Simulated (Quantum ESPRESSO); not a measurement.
# Band gap under strain: honeycomb GaAs monolayer

Runs of a honeycomb GaAs monolayer, by PBE in Quantum ESPRESSO; each point is a run of its own.

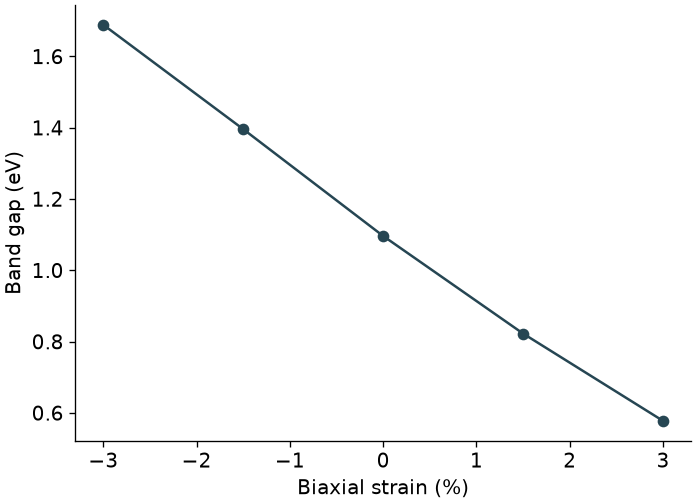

The gap is 1.10 eV in the starting cell, from which the strain counts, 1.69 eV at −3 % and 0.58 eV at +3 %. The gaps are taken between the mesh's k-points, so a finer mesh can make them a little smaller.

| Biaxial strain (%) | Band gap (eV) |
| --- | --- |
| −3 | 1.69 |
| −1.5 | 1.40 |
| 0 | 1.10 |
| 1.5 | 0.823 |
| 3 | 0.578 |

Values given without a source come from calculations.

Run time: 3.2 min on 2 MPI ranks of Intel Xeon 6975P-C (Granite Rapids), shared host (Quantum ESPRESSO, whole script of 5 runs, PBE, GaAs, k-mesh 12×12×1, cutoff 40 Ry).

[This study's Quantum ESPRESSO runs used version 7.5.]
